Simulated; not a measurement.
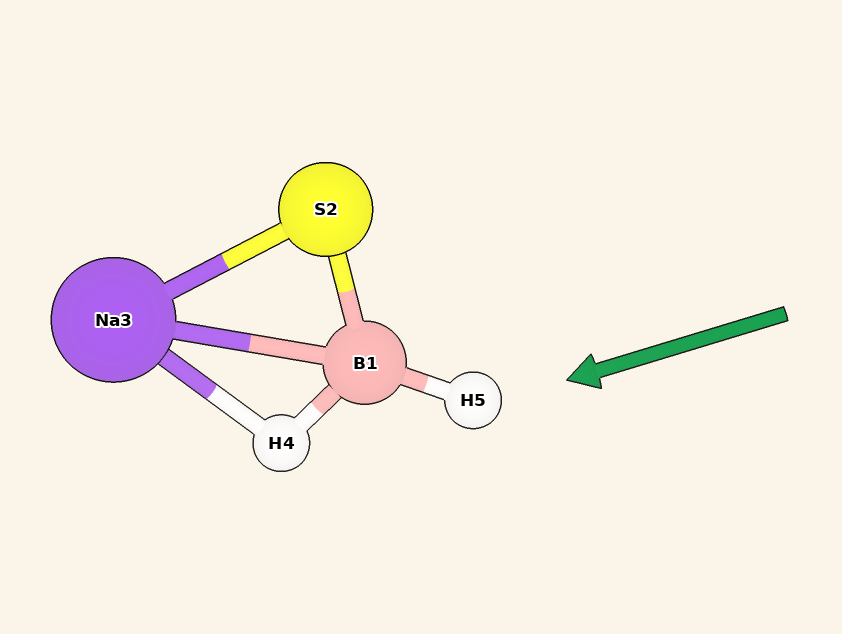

The arrow beside the molecule shows the direction of the dipole moment, from the negative to the positive end (its length means nothing). Computed geometry: PBE0-D4/def2-TZVP optimisation. No frequency run is at hand to confirm it as a minimum. Method: RKS PBE0-D4/def2-TZVP.

Q: Estimate the dipole moment.

A: 8.07 D; it points from the side of H5 to the side of Na3 (the outermost atoms at the two ends).

The PBE0-D4/def2-TZVP run behind this (5 atoms in its input) took 12 s on 2 threads of Arm Neoverse V2. The host was shared, so the time is rough. The program was a development build.
